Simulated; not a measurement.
# Which band structure is which?

GaP and InP in single layers of one structure, both calculated with the PBE functional. They differ in one element alone, Ga and In, which stand in one column of the periodic table. Each panel has its zero at its own valence-band top.

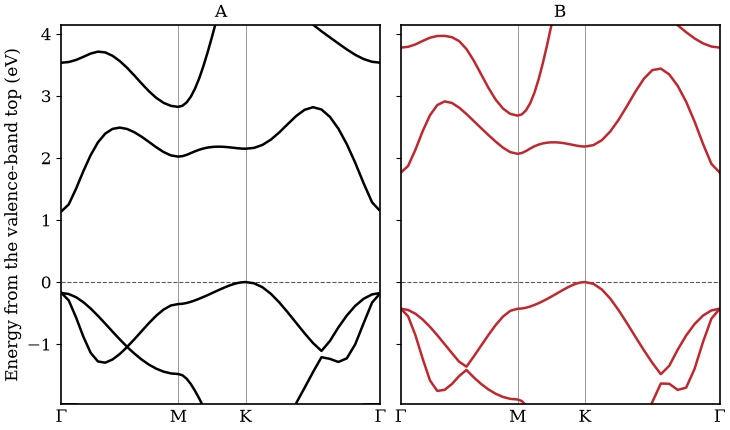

**Which panel shows which compound? The gap falls down the column in these runs.**

A is InP and B is GaP.

| compound | a (Å) | gap on the path (eV) | kind | valence top | conduction bottom |
| --- | --- | --- | --- | --- | --- |
| GaP | 3.88 | 1.76 | indirect | K | Γ |
| InP | 4.20 | 1.14 | indirect | K | Γ |

Both gaps are indirect on this path. Spin–orbit coupling is left out, which matters most for the heaviest of them.

Wall times of the underlying runs (SCF, bands and DOS, PBE-D3(BJ), 2 atoms, k-mesh 12×12×1, cutoff 420 eV), on shared hosts:

| formula | hardware | wall time |
| --- | --- | --- |
| GaP | 2 threads of Arm Neoverse V1 | 7.4 s |
| InP | 2 threads of Arm Neoverse V2 | 8.6 s |
